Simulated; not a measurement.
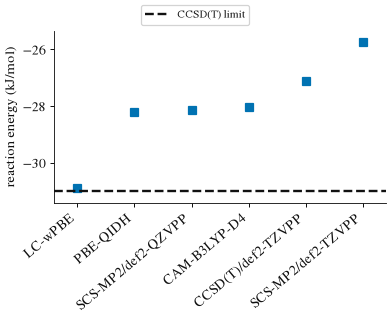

Electronic reaction energy of CH₆FNOSi (OCN[SiH2]F) → CH₆FNOSi (N[SiH](F)CO) (SMILES in brackets) at several levels (functionals in def2-TZVPP unless a basis is named), isolated molecules at PBE0-D4 triple-zeta geometries, minima by their frequencies, no zero-point or thermal terms. The line is frozen-core CCSD(T) at the basis limit (MP2 extrapolated from triple and quadruple zeta, plus CCSD(T) less MP2 in a smaller set). PBE-QIDH holds a correlation term that converges slowly with the basis, so part of the distance to the limit is basis error. No dispersion term is added to LC-wPBE and PBE-QIDH. The distance of SCS-MP2/def2-QZVPP, CCSD(T)/def2-TZVPP and SCS-MP2/def2-TZVPP to the limit includes basis error.

### What range do the values span, the line included?

From −31.0 kJ/mol (CCSD(T) limit) to −25.8 kJ/mol (SCS-MP2/def2-TZVPP).

### Give the values.

```tsv
level	kJ/mol	less CCSD(T) limit
LC-wPBE	−30.9	0.1
PBE-QIDH	−28.2	2.8
SCS-MP2/def2-QZVPP	−28.1	2.9
CAM-B3LYP-D4	−28.0	3.0
CCSD(T)/def2-TZVPP	−27.1	3.9
SCS-MP2/def2-TZVPP	−25.8	5.2
CCSD(T) limit	−31.0	0.0
```

Known limits of this run: one conformer of each flexible molecule.
